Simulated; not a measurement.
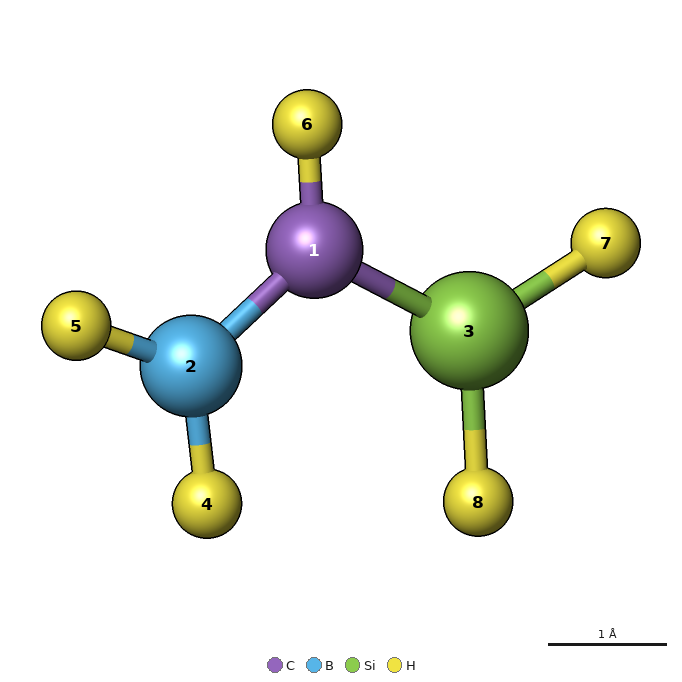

The view is orthographic, and the bar gives the scale. Computed geometry: PBE0-D4/def2-TZVP optimisation. No frequency run is at hand to confirm it as a minimum.

Reconstruct the coordinates (Å) as seen: x to the right, y up, z towards the viewer, origin at the mean of the atomic positions.

```xyz
8
CH5BSi
C   -0.14   0.69   0.18
B   -1.19  -0.30   0.64
Si   1.18   0.00  -0.67
H   -1.06  -1.47   0.39
H   -2.17   0.04   1.24
H   -0.20   1.75   0.37
H    2.33   0.74  -1.22
H    1.25  -1.45  -0.93
```

The PBE0-D4/def2-TZVP run behind this (8 atoms in its input) took 17 s (wall time) on 2 threads of Intel Xeon Platinum 8223CL. The host was shared, and the program was a development build.
